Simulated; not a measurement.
# AlF2H6NSi: what the fields show

Input file:

```
crystal:
  periodic: [false, false, false]
  atoms:
    - {symbol: Al, position_ang: [-0.489482, 0.298705, -0.758384]}
    - {symbol: N, position_ang: [1.538401, 0.445781, -0.737728]}
    - {symbol: F, position_ang: [-0.595090, -0.647516, -2.129709]}
    - {symbol: F, position_ang: [-0.793255, 1.923974, -0.989139]}
    - {symbol: H, position_ang: [1.999973, 0.110086, 0.100971]}
    - {symbol: Si, position_ang: [-1.221252, -0.694562, 1.353771]}
    - {symbol: H, position_ang: [1.899499, -0.078607, -1.530036]}
    - {symbol: H, position_ang: [1.783681, 1.423944, -0.864868]}
    - {symbol: H, position_ang: [-0.795271, 0.122585, 2.531414]}
    - {symbol: H, position_ang: [-2.699727, -0.854018, 1.455840]}
    - {symbol: H, position_ang: [-0.627475, -2.050170, 1.567768]}
basis:
  gaussian: {orbitals: def2-TZVPP}
hamiltonian: {xc: pbe0, dispersion: d4}
output: {orbitals: {seedname: orbitals}}
```

Run with:

```sh
dft run in.yaml --threads 8 --pin off --events-out ev --progress --plain --max-ram 19148MiB
```

The product side of a reaction path; geometry: PBE0-D4/def2-TZVP; a saddle point, not a minimum.

Theory: RKS PBE0-D4/def2-TZVPP.

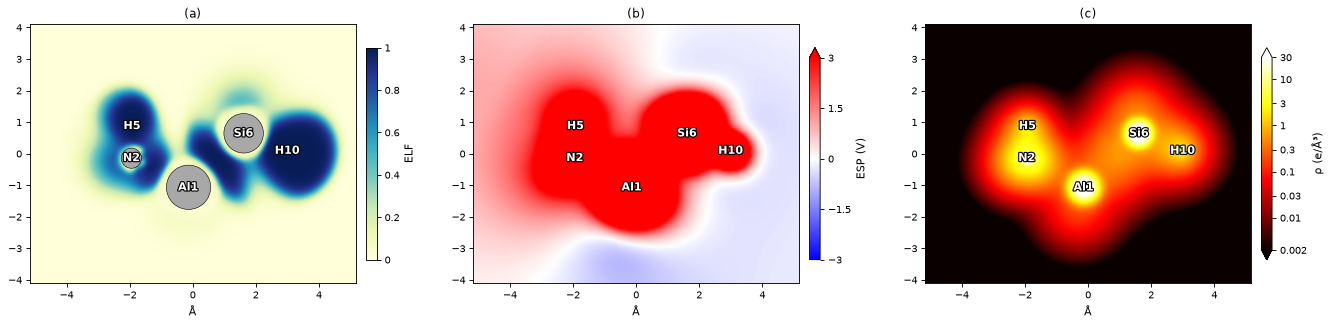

Figure 1. (a) electron localisation function; (b) molecular electrostatic potential; (c) electron density on the plane of atoms Al1, N2 and H5. Grey discs cover the atomic cores in the ELF map.

Q: Describe what can be read from this map.

A:
- The section cuts through Al, N, H and Si sites.
- Al–N (2.03 Å): the density is about 0.51 e/Å³ at the midpoint; the ELF peaks at about 0.95 in the valence shell of N, 0.8 Å from its nucleus, and is about 0.75 at the midpoint.
- Al–Si (2.45 Å): ρ is about 0.52 e/Å³ halfway; the ELF peaks at about 1 between the atoms, as expected for a covalent bond.
- N–H (1.01 Å): ρ is about 2.9 e/Å³ halfway; the ELF climbs to about 1 towards the hydrogen, as it does in any bond to H: an ordinary covalent bond to hydrogen.
- Si–H (1.49 Å): the density is about 0.78 e/Å³ at the midpoint; the ELF climbs to about 1 towards the hydrogen.
- In this plane, outside the dense part of the molecule, the potential is most negative (−0.8 V) near F3, which lies off the plane.

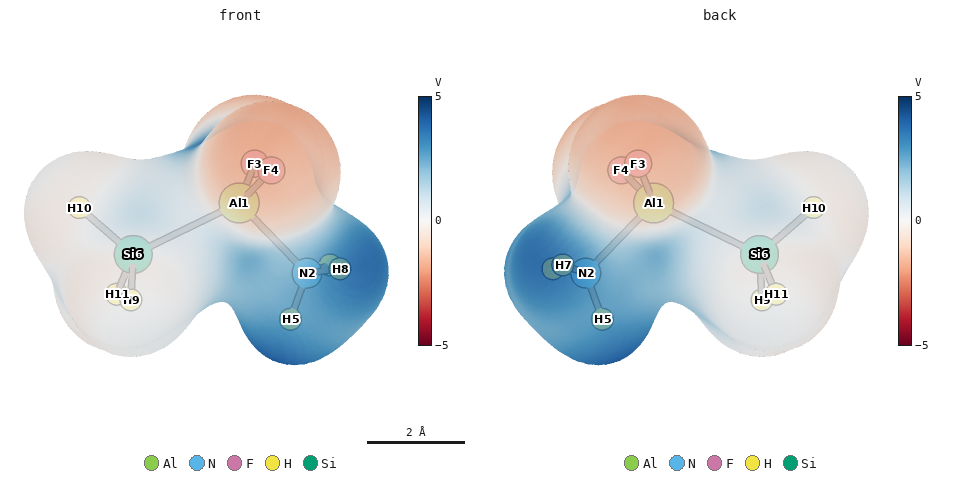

Figure 2. The molecular electrostatic potential painted on the density surface at 0.004 e/bohr³, seen from the front and from behind; red is negative and blue positive.

Q: Describe the electrostatic potential map.

A: The most negative region (about −1.8 V, or −42 kcal/mol for a unit charge) lies over F3 and F4, the most positive (about +4.0 V, or +92 kcal/mol for a unit charge) over H5.

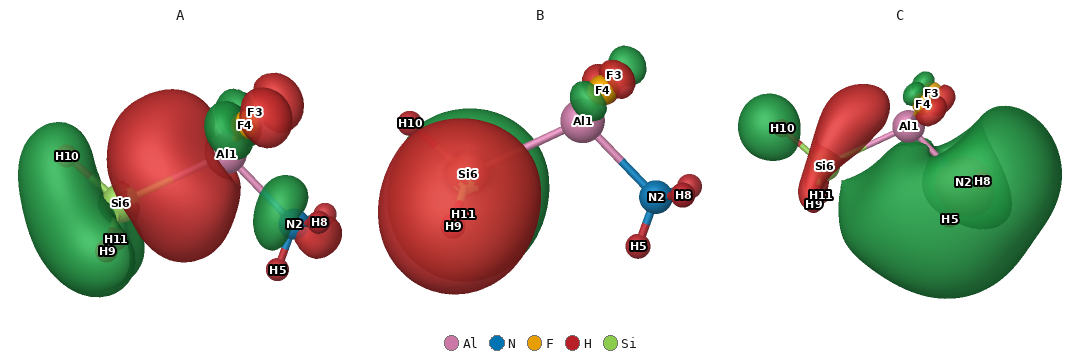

Figure 3. Three frontier orbitals at ±0.06 Å⁻³ᐟ² (green and red are the two phases), in no order.

Q: Order the three orbitals by energy and name them.

A: B is the HOMO−1 (−9.32 eV). It lies mainly on Si6 (about 40 %), H9 (about 25 %) and H11 (about 25 %). A is the HOMO (−7.47 eV). It lies mainly on Si6 (about 45 %) and Al1 (about 25 %). C is the LUMO (−0.53 eV). By Hirshfeld shares it lies mainly on H5 (about 20 %), N2 (about 15 %), Al1 (about 15 %), H7 (about 15 %), H8 (about 15 %) and Si6 (about 10 %).

Q: What is the HOMO–LUMO gap?

A: 6.94 eV between the orbital energies.

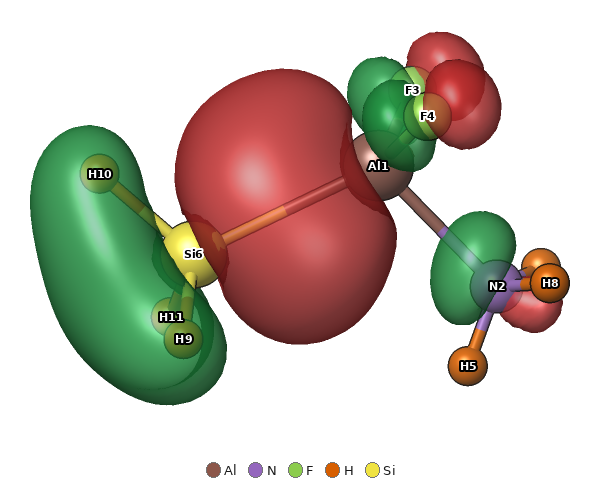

Figure 4. The HOMO at ±0.08 Å⁻³ᐟ² (green and red are the two phases), seen across its widest extent.

Q: What is the character of this orbital?

A: It lies mainly on Si6 (about 45 %) and Al1 (about 25 %). Its energy is −7.47 eV.

Timing: the PBE0-D4/def2-TZVPP run behind this (11 atoms in its input) took 1.8 s of wall time on 8 threads of Arm Neoverse V1. The host was shared, and the program was a development build.
